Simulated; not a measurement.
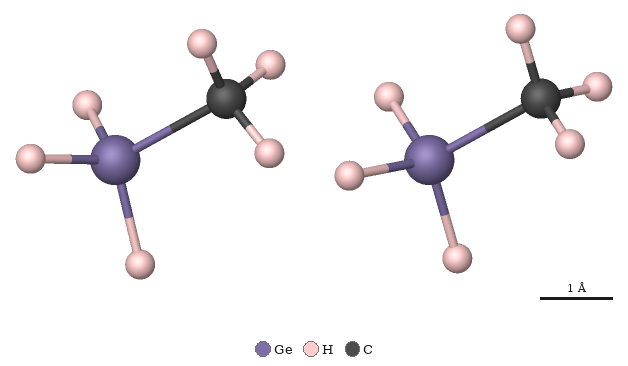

Two geometries of CH6Ge, drawn at one scale. One is the start of a relaxation, the other its converged end. Style: ball-and-stick. Shown from a free direction.

Level of theory: RKS PBE/def2-SVP. (no spin polarisation; force threshold 0.02 eV/Å; at most 40 steps)

Q: Which of the two is the end point?

A: The right one is the relaxed one. The run prepares the start of a later molecular dynamics calculation, from a guessed geometry. The largest moves after the best rigid fit, 0.36 Å, are those of H atoms. Largest moves by element: H 0.36 Å, C 0.01 Å. Ge stays in place. Near-neighbour distances that change, for instance: C–Ge 1.960 → 1.968 Å, Ge–H 1.549 → 1.553 Å. Among other motions, groups turn about C–Ge by about 30°. Over 7 accepted moves (8 points after the start) the energy falls by 0.77 kcal/mol. Largest force component: 0.15 eV/Å at the start, 0.00075 eV/Å at the end. The line search rejected the trial step at point 3 of the run, counted from 0. Cost: 19 s on 1 thread of Arm Neoverse V1 (shared host), peak memory 0.13 GiB.
